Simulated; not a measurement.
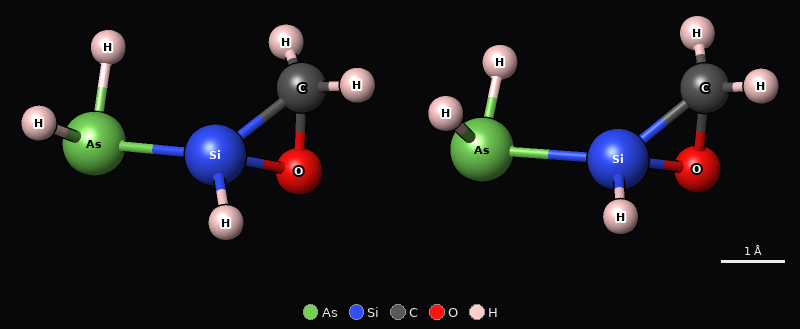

Two geometries of CH₅AsOSi, drawn at one scale. One is the start of a relaxation, the other its converged end. Style: ball-and-stick. Shown from a free direction.

The calculation used RKS B3LYP-D4/def2-mTZVP. (no spin polarisation; force threshold 0.015 eV/Å; at most 40 steps)

Which one is relaxed?

Answer. The right one is the relaxed one. The run was meant to prepare an end point of a later path (torsion) calculation, from a guessed geometry; whether the relaxed structure still is that end point isn't judged here. The largest move after the best rigid fit is that of an H atom, 0.33 Å. Largest moves by element: H 0.33 Å, As 0.23 Å, Si 0.18 Å, O 0.16 Å, C 0.12 Å. Near-neighbour distances that change, for instance: As–Si 2.255 → 2.366 Å, C–O 1.415 → 1.492 Å, O–Si 1.747 → 1.678 Å, C–H 1.144 → 1.087 Å. Bond angles that change, for instance: H–C–H 126.4° → 113.6°, O–Si–H 104.2° → 116.1°, As–Si–C 114.6° → 125.3°. The energy falls by 53.9 kJ/mol in 9 accepted moves (10 points after the start). Largest force component: 2 eV/Å at the start, 0.0069 eV/Å at the end. The line search rejected the trial step at point 9 of the run, counted from 0.

Time and hardware: the B3LYP-D4/def2-mTZVP relaxation behind this (9 atoms in its input) took 45 s of wall time on 2 threads of Arm Neoverse V1, with a peak memory of 0.28 GiB. The command was `dft run input.yaml --threads 2 --pin off --max-ram 3072MiB --backend cpu --events-out ev --progress --plain --runs-dir out`. The host was shared with other jobs. The program was a development build.
